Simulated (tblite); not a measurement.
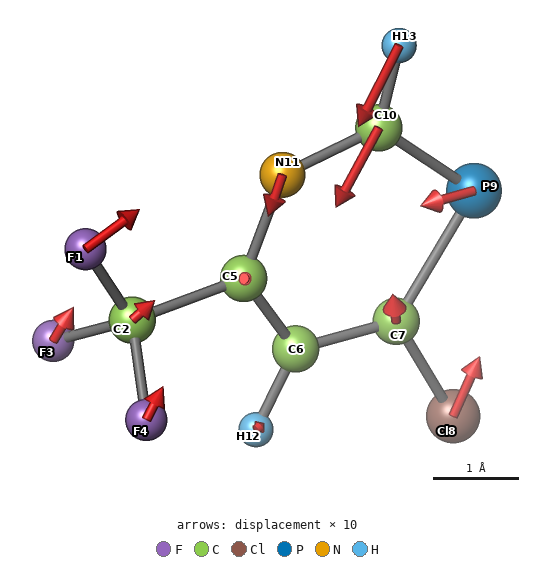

A relaxation of C₅H₂ClF₃NP. The starting structure is drawn; red arrows show the displacements, magnified 10 times. The two geometries are superimposed by the best rigid fit.

A ball-and-stick model, seen at a tilt.

Method: GFN2-xTB geometry optimisation, gas phase (tblite). 

> What happened in the run?

The atom that moves furthest after the best rigid fit is H13 (0.11 Å). By element the largest moves are H 0.11 Å, C 0.11 Å, F 0.08 Å, Cl 0.08 Å, P 0.08 Å, N 0.05 Å. Some distances before and after: P9–C10 1.829 → 1.751 Å, C7–P9 1.824 → 1.751 Å, C5–N11 1.370 → 1.319 Å, C10–N11 1.351 → 1.307 Å. Bond angles that change, for instance: P9–C10–N11 125.5° → 129.0°, P9–C10–H13 119.2° → 117.0°, C5–C6–C7 123.0° → 120.9°. The energy falls by 0.349 eV in 24 geometry steps.

Cost: the GFN2-xTB geometry optimisation behind this (13 atoms in its input) took 0.23 s of wall time on one thread of Intel Xeon Platinum 8488C, with a peak memory of 0.18 GiB. The host was shared with other jobs, which can slow a run.
